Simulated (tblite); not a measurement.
```xyz
18
charge 0, multiplicity 1
C     1.2838   -0.7720    1.5443
C     0.7628   -0.2169    0.4614
C     1.6256    0.4512   -0.5662
C    -0.7290   -0.2332    0.2194
C    -1.3178    1.1775    0.3043
C    -1.0796   -0.8751   -1.1243
H     2.3439   -0.7619    1.7368
H     0.6740   -1.2604    2.2861
H     1.2906    1.4703   -0.7489
H     1.5844   -0.0911   -1.5097
H     2.6600    0.4817   -0.2339
H    -1.1860   -0.8359    1.0122
H    -2.4028    1.1331    0.2394
H    -0.9552    1.8003   -0.5098
H    -1.0468    1.6457    1.2479
H    -2.1586   -0.9814   -1.2154
H    -0.6288   -1.8623   -1.2037
H    -0.7291   -0.2631   -1.9518
```

Describe the molecule in this file.

Formula C₆H₁₂. SMILES: `C=C(C)C(C)C`. It has no ring. Among its groups: alkene. Coordination: 2 C trigonal planar; 4 C tetrahedral.

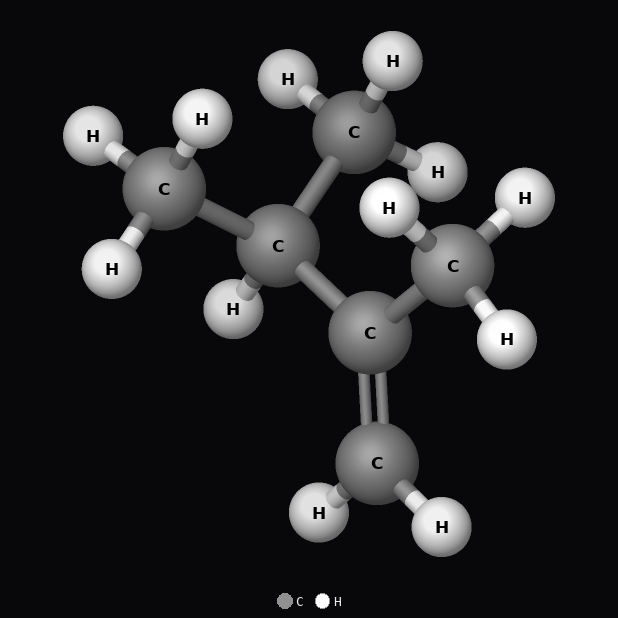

The picture comes from a calculation with tblite.

The GFN2-xTB harmonic vibrations run behind this (18 atoms in its input) took 0.35 s of wall time on one thread of Arm Neoverse V2, with a peak memory of 0.18 GiB. The host was shared with other jobs.
